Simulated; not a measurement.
# HfTe2C: geometry relaxation (part 1 of 2)

The run: geometry relaxation of HfTe2C (slab, 4 atoms in the cell). Method and program: DFT PBE+D3(BJ), scalar-relativistic, plane waves, PAW, PAW set soft_1, spin-polarised.

The input holds or restrains some coordinates. Forces given for the steps count only the free coordinates. Figures and captions count atoms from 1; the log counts them from 0 in places.

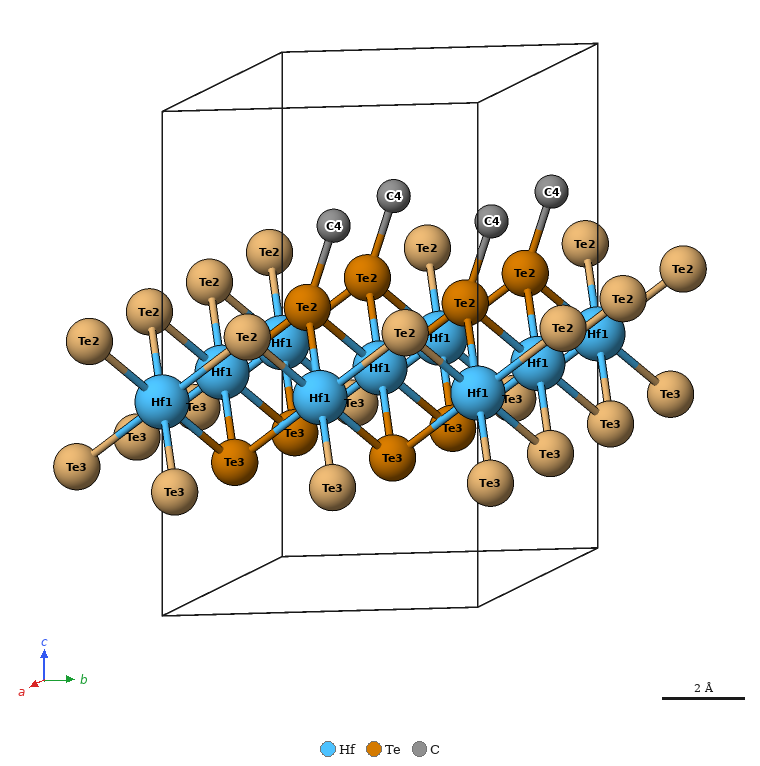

The input geometry (ball-and-stick view of the 2 × 2 repeat of the cell, with the vacuum cut short, seen slightly off an axis; neighbours outside the cell are drawn fainter; atoms are numbered from 1 in the order of the input). An atom can appear more than once, as a periodic image. Near neighbours in the periodic cell (some may lie outside the picture): Hf has 6 Te at 2.88 Å; Te has 1 C at 2.13 Å and 3 Hf at 2.88 Å; Te has 3 Hf at 2.88 Å; C has 1 Te at 2.13 Å.

**Input file**
```yaml
crystal:
  lattice:
    - [3.9048264676, 0.0, 0.0]
    - [-1.9524132338, 3.3816789183, 0.0]
    - [0.0, 0.0, 19.0899904086]
  atoms:
    - { symbol: Hf, position: [0.0, 0.0, 0.3035619757] }
    - { symbol: Te, position: [0.3333333333, 0.6666666667, 0.3975900588] }
    - { symbol: Te, position: [0.6666666667, 0.3333333333, 0.2095338926] }
    - { symbol: C, position: [0.3333333333, 0.8333333333, 0.5037033317], spin: 2.0 }
basis:
  ecutwfc: 420
kpoints:
  mp_grid: { grid: [9, 9, 1] }
hamiltonian:
  xc: pbe
  pseudopotentials: { kind: paw, paw: { folder: soft_1 } }
  dispersion: d3bj
scf:
  occupations: { method: gaussian, width: 0.1 }
output:
  forces: true
  eigenvalues: true
  populations: true
magnetization:
  spin_polarized: true
relax:
  adjacent_minimum: "off"
  f_tol: 0.025
  max_steps: 16
  constraints: [{ sites: [0, 1, 2] }, { sites: [3], fix: xy }]
efield:
  axis: 3
  dipole_correction: true
  ramp_width: 0.04
```

Run on 2 threads of Arm Neoverse V1, 24 GiB of memory available, shared host.

Command:
```bash
dft run input.yaml --threads 2 --pin off --max-ram 6144MiB --backend cpu --events-out ev --progress --plain --runs-dir out
```

**Output**
```
Engine: dft, aarch64-unknown-linux-gnu
Pseudopotentials: kind: paw
Pseudopotential: Hf, paw, valence charge 26, recommended cutoff 420 eV (normal), [file]
Pseudopotential: Te, paw, valence charge 16, recommended cutoff 420 eV (normal), [file]
Pseudopotential: C, paw, valence charge 4, recommended cutoff 420 eV (normal), [file]
Functional definition: PBE
  parameter kappa = 0.804
  parameter beta = 0.06672455060314922
  exchange = pbe_x(kappa = kappa, mu = beta*pi^2/3)
  correlation = pbe_c(beta = beta)
Crystal: 4 atoms, lattice volume = 252.081 Å³
Basis set: ecut = 420 eV, 5007 PW (Γ), exchange–correlation on 54×54×256 points (8 copies of the dense FFT grid, shifted against one another)
Bands: 39, of which v1, the nominal top of the filled ones, is band 31 counted from 1 (30 counted from 0)
Symmetry: 1 space group operations
k-points: 41 of 81 (time reversal used)
Non-local potential: Hf, projectors of the file, l = 0: 3, l = 1: 2, l = 2: 2, l = 3: 3
Non-local potential: Te, projectors of the file, l = 0: 2, l = 1: 2, l = 2: 2, l = 3: 1
Non-local potential: C, projectors of the file, l = 0: 2, l = 1: 2, l = 2: 1
PAW form: soft (Blöchl's): semilocal exchange-correlation on the pseudo side does not see the compensation charge
PAW one-centre angular grid: Hf, 590 points (default); XC on 64 Gauss nodes
PAW one-centre angular grid: Te, 590 points (default); XC on 64 Gauss nodes
PAW one-centre angular grid: C, 110 points (default); XC on 64 Gauss nodes
Initial density: superposition of atomic densities (neutral atoms: chi_scale 0, normalization atom)
Starting moments: Σ|m| = 2 μB on 1 of 4 sites
Initial wavefunctions: pseudopotential atomic-orbital guess
Functional: x = pbe(κ = 0.804, μ = 0.2195149727645171), c = pbe(β = 0.06672455060314922)
iter 1 solved again at ethr=3.08e-3 eV; its pass at ethr=3.10e-3 eV (dr2=1.91e0 eV) is discarded
SCF iter   1: F=—  HF=-29930.155822 eV  |F-HF|=—  |Δ(HF+E_count)|=         —  Δρ=1.30e-2 (↑1.10e-2 ↓1.30e-2)  dr2=1.88e0  dr2_m=1.00e-1  M=1.700 μB ∫|m|=1.838 μB  β_m=1.00  ethr=3.08e-3  p=0.000 e·Å  D=8.22e-6 V/Å  ΔV_dip=-0.00 eV  dr2_dipole=2.42e-1  V_vac-E_F(+/−)=5.41/5.41 eV  ⟨swp⟩=1.0  Hψ=19822  notcnv=0
Mixer restart at iter 1: flushing history
efield: sawtooth ramp at fractional position 0.8366 (placed from the atoms, in the widest stretch of the axis that holds none; the zero of the levels goes with the place), width 0.0400; the density the first Hamiltonian is built on has a dipole p = 0.000 e·Å; the dipole correction subtracts the counter field D = 8.22e-6 V/Å, which shifts the + side's vacuum level by -0.00 eV against the − side's; the planar-averaged density in the ramp window peaks in size at 4.9e-6 e/Å³
preconditioner: auto → LDOS  [metal: Δε(μ)=0.028 eV  Ē_g=10.844 eV  σ=0.100 eV  W_gap=0.16  n_scr=54 (ndim 8)  ℏωp=13.6 eV  f_vac=0.557  D(μ)=1.84/eV (n_scr^D=6)]
spin=Collinear: LDOS preconditioning applied to the charge; magnetization (m = ρ↑ − ρ↓) channel mixes plain (no charge-response kernel on spin).
SCF iter   2: F=—  HF=-29930.310374 eV  |F-HF|=—  |Δ(HF+E_count)|=   1.55e-1  Δρ=7.57e-3 (↑5.99e-3 ↓7.57e-3)  dr2=8.84e-1  dr2_m=1.01e-2  M=1.693 μB ∫|m|=1.815 μB  β_m=0.46  ethr=3.03e-3  p=-0.049 e·Å  D=-3.48e-2 V/Å  ΔV_dip=0.66 eV  dr2_dipole=1.62e-1  V_vac-E_F(+/−)=5.64/4.97 eV  ⟨swp⟩=2.3  Hψ=5015  notcnv=0  defer=7
density mixer auto → msr1: a metal under ldos (density of states about μ 0.71 of a free-electron gas's, 54 screened modes)
SCF iter   3: F=—  HF=-29930.274751 eV  |F-HF|=—  |Δ(HF+E_count)|=   3.56e-2  Δρ=3.96e-3 (↑3.81e-3 ↓3.96e-3)  dr2=6.81e-2  dr2_m=2.43e-2  M=1.666 μB ∫|m|=1.803 μB  β_m=0.64  ethr=1.43e-3  p=-0.124 e·Å  D=-8.90e-2 V/Å  ΔV_dip=1.70 eV  dr2_dipole=1.80e-2  V_vac-E_F(+/−)=6.20/4.50 eV  ⟨swp⟩=3.1  Hψ=5482  notcnv=0  defer=146
SCF iter   4: F=—  HF=-29930.324744 eV  |F-HF|=—  |Δ(HF+E_count)|=         —  Δρ=1.72e-3 (↑1.72e-3 ↓1.18e-3)  dr2=8.14e-3  dr2_m=2.88e-3  M=1.634 μB ∫|m|=1.763 μB  β_m=0.64  ethr=1.10e-4  p=-0.148 e·Å  D=-1.06e-1 V/Å  ΔV_dip=2.03 eV  dr2_dipole=5.28e-6  V_vac-E_F(+/−)=6.41/4.37 eV  ⟨swp⟩=2.0  Hψ=5434  notcnv=0  defer=169
SCF iter   5: F=—  HF=-29930.328683 eV  |F-HF|=—  |Δ(HF+E_count)|=   3.94e-3  Δρ=4.94e-4 (↑4.94e-4 ↓3.74e-4)  dr2=1.45e-3  dr2_m=1.87e-4  M=1.638 μB ∫|m|=1.768 μB  β_m=0.64  ethr=1.31e-5  p=-0.150 e·Å  D=-1.08e-1 V/Å  ΔV_dip=2.05 eV  dr2_dipole=5.97e-5  V_vac-E_F(+/−)=6.45/4.40 eV  ⟨swp⟩=2.5  Hψ=5894  notcnv=0  defer=169
SCF iter   6: F=—  HF=-29930.328841 eV  |F-HF|=—  |Δ(HF+E_count)|=   1.58e-4  Δρ=3.17e-4 (↑3.17e-4 ↓2.23e-4)  dr2=2.26e-4  dr2_m=1.01e-4  M=1.635 μB ∫|m|=1.766 μB  β_m=0.62  ethr=2.33e-6  p=-0.151 e·Å  D=-1.08e-1 V/Å  ΔV_dip=2.07 eV  dr2_dipole=8.14e-6  V_vac-E_F(+/−)=6.47/4.39 eV  ⟨swp⟩=2.0  Hψ=5750  notcnv=0  defer=169
SCF iter   7: F=—  HF=-29930.329000 eV  |F-HF|=—  |Δ(HF+E_count)|=   1.59e-4  Δρ=1.30e-4 (↑1.30e-4 ↓9.39e-5)  dr2=7.03e-5  dr2_m=2.42e-5  M=1.634 μB ∫|m|=1.766 μB  β_m=0.80  ethr=3.64e-7  p=-0.151 e·Å  D=-1.09e-1 V/Å  ΔV_dip=2.07 eV  dr2_dipole=3.03e-5  V_vac-E_F(+/−)=6.46/4.39 eV  ⟨swp⟩=2.0  Hψ=5766  notcnv=0  defer=169
SCF iter   8: F=—  HF=-29930.329037 eV  |F-HF|=—  |Δ(HF+E_count)|=   3.71e-5  Δρ=4.55e-5 (↑4.55e-5 ↓3.28e-5)  dr2=2.28e-5  dr2_m=2.59e-6  M=1.634 μB ∫|m|=1.767 μB  β_m=0.77  ethr=1.13e-7  p=-0.150 e·Å  D=-1.08e-1 V/Å  ΔV_dip=2.06 eV  dr2_dipole=3.98e-6  V_vac-E_F(+/−)=6.45/4.39 eV  ⟨swp⟩=3.0  Hψ=5977  notcnv=0  defer=169
SCF iter   9: F=-29930.329035 eV  HF=-29930.329039 eV  |F-HF|=4.32e-6  |Δ(HF+E_count)|=   2.20e-6  Δρ=1.55e-5 (↑1.55e-5 ↓1.49e-5)  dr2=3.98e-6  dr2_m=1.93e-7  M=1.634 μB ∫|m|=1.768 μB  ethr=2.52e-8  p=-0.150 e·Å  D=-1.08e-1 V/Å  ΔV_dip=2.06 eV  dr2_dipole=1.25e-6  V_vac-E_F(+/−)=6.45/4.39 eV  ⟨swp⟩=12.1  Hψ=16758  notcnv=0
SCF 1 converged in 9 iterations: F = -29930.329035 eV  dr2 = 3.98e-6
  greatest PAW one-centre occupation: 0.998 electrons in one spin orbital (limit 2), on the Hf atom at site 0 (counted from 0), in its partial waves of l = 0
relax step   1: F+E_penalty+E_count = -29930.32903477 eV  Δ(F+E_penalty+E_count) = +0.000e0 eV  max|allowed force component| = 2.965e-2 eV/Å  Δτ_max = 0.0000 Å  (9 SCF iters, dr2 threshold 1.56e-5 eV, accepted)
Initial density: handed on by an earlier stage of this run
Starting moments: Σ|m| = 2 μB on 1 of 4 sites; this step starts from the density that it was given
Initial wavefunctions: those handed on with the density
iter 1 solved again at ethr=2.92e-8 eV; its pass at ethr=3.10e-3 eV (dr2=1.81e-5 eV) is discarded
SCF iter   1: F=—  HF=-29930.329059 eV  |F-HF|=—  |Δ(HF+E_count)|=         —  Δρ=7.98e-5 (↑7.28e-5 ↓7.98e-5)  dr2=1.88e-5  dr2_m=1.04e-5  M=1.634 μB ∫|m|=1.768 μB  β_m=1.00  ethr=2.92e-8  p=-0.150 e·Å  D=-1.08e-1 V/Å  ΔV_dip=2.06 eV  dr2_dipole=5.79e-7  V_vac-E_F(+/−)=6.45/4.39 eV  ⟨swp⟩=2.0  Hψ=9214  notcnv=0
efield: sawtooth ramp at fractional position 0.8366 (handed on by an earlier solve), width 0.0400; the density the first Hamiltonian is built on has a dipole p = -0.150 e·Å; the dipole correction subtracts the counter field D = -1.08e-1 V/Å, which shifts the + side's vacuum level by +2.06 eV against the − side's; the planar-averaged density in the ramp window peaks in size at 5.5e-6 e/Å³
preconditioner: auto → LDOS  [metal: Δε(μ)=0.011 eV  Ē_g=11.014 eV  σ=0.100 eV  W_gap=0.06  n_scr=28 (ndim 8)  ℏωp=13.6 eV  f_vac=0.565  D(μ)=2.45/eV (n_scr^D=8)]
spin=Collinear: LDOS preconditioning applied to the charge; magnetization (m = ρ↑ − ρ↓) channel mixes plain (no charge-response kernel on spin).
SCF iter   2: F=—  HF=-29930.329088 eV  |F-HF|=—  |Δ(HF+E_count)|=   2.89e-5  Δρ=2.86e-5 (↑1.98e-5 ↓2.86e-5)  dr2=4.38e-6  dr2_m=4.77e-7  M=1.634 μB ∫|m|=1.768 μB  β_m=0.35  ethr=2.92e-8  p=-0.150 e·Å  D=-1.08e-1 V/Å  ΔV_dip=2.06 eV  dr2_dipole=6.09e-8  V_vac-E_F(+/−)=6.45/4.39 eV  ⟨swp⟩=2.0  Hψ=4120  notcnv=0
density mixer auto → msr1: a metal under ldos (density of states about μ 0.80 of a free-electron gas's, 54 screened modes)
SCF iter   3: F=—  HF=-29930.329092 eV  |F-HF|=—  |Δ(HF+E_count)|=   4.13e-6  Δρ=1.58e-5 (↑1.45e-5 ↓1.58e-5)  dr2=6.83e-7  dr2_m=3.22e-7  M=1.634 μB ∫|m|=1.768 μB  β_m=0.55  ethr=7.07e-9  p=-0.150 e·Å  D=-1.08e-1 V/Å  ΔV_dip=2.06 eV  dr2_dipole=2.13e-8  V_vac-E_F(+/−)=6.45/4.39 eV  ⟨swp⟩=2.0  Hψ=4091  notcnv=0
SCF iter   4: F=—  HF=-29930.329093 eV  |F-HF|=—  |Δ(HF+E_count)|=   1.29e-6  Δρ=4.99e-6 (↑4.99e-6 ↓4.04e-6)  dr2=1.84e-7  dr2_m=1.94e-8  M=1.634 μB ∫|m|=1.768 μB  β_m=0.78  ethr=1.10e-9  p=-0.150 e·Å  D=-1.08e-1 V/Å  ΔV_dip=2.06 eV  dr2_dipole=4.58e-8  V_vac-E_F(+/−)=6.45/4.39 eV  ⟨swp⟩=2.7  Hψ=4207  notcnv=0
SCF iter   5: F=-29930.329094 eV  HF=-29930.329094 eV  |F-HF|=1.40e-9  |Δ(HF+E_count)|=   1.71e-7  Δρ=1.45e-6 (↑1.45e-6 ↓9.85e-7)  dr2=1.64e-8  dr2_m=1.63e-9  M=1.634 μB ∫|m|=1.768 μB  ethr=1.61e-10  p=-0.151 e·Å  D=-1.08e-1 V/Å  ΔV_dip=2.06 eV  dr2_dipole=4.74e-10  V_vac-E_F(+/−)=6.46/4.39 eV  ⟨swp⟩=7.7  Hψ=13579  notcnv=0
SCF 2 converged in 5 iterations: F = -29930.329094 eV  dr2 = 1.64e-8
relax step   2: F+E_penalty+E_count = -29930.32909365 eV  Δ(F+E_penalty+E_count) = -5.889e-5 eV  max|allowed force component| = 9.101e-3 eV/Å  Δτ_max = 0.0027 Å  (5 SCF iters, accepted)
```

Timing: the PBE+D3(BJ) relaxation behind this (4 atoms in its input) took 83 s on 2 threads of Arm Neoverse V1. The machine was shared, and the program was a development build.
